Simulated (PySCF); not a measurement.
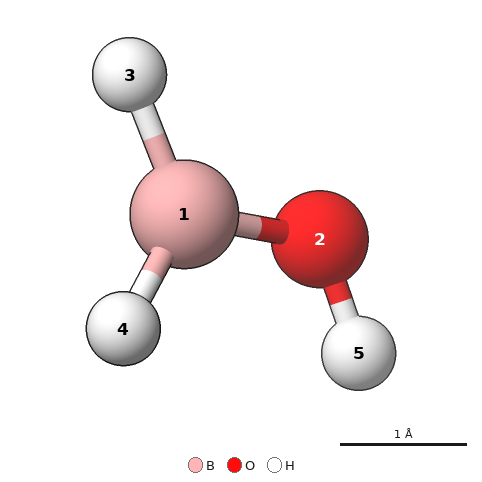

The computed structure is the end point of a PBE0-D4/def2-TZVP optimisation. No frequency run is at hand to confirm it as a minimum.

What are the angles O2–B1–H3, O2–B1–H4, H3–B1–H4, B1–O2–H5?

| angle | degrees |
| --- | --- |
| O2–B1–H3 | 116.8 |
| O2–B1–H4 | 120.6 |
| H3–B1–H4 | 122.5 |
| B1–O2–H5 | 113.5 |

Cost: the PBE0-D4/def2-TZVP relaxation behind this (5 atoms in its input) needed 10 s (wall time) on 4 threads of AMD EPYC. The host was shared with other jobs, which can slow a run.
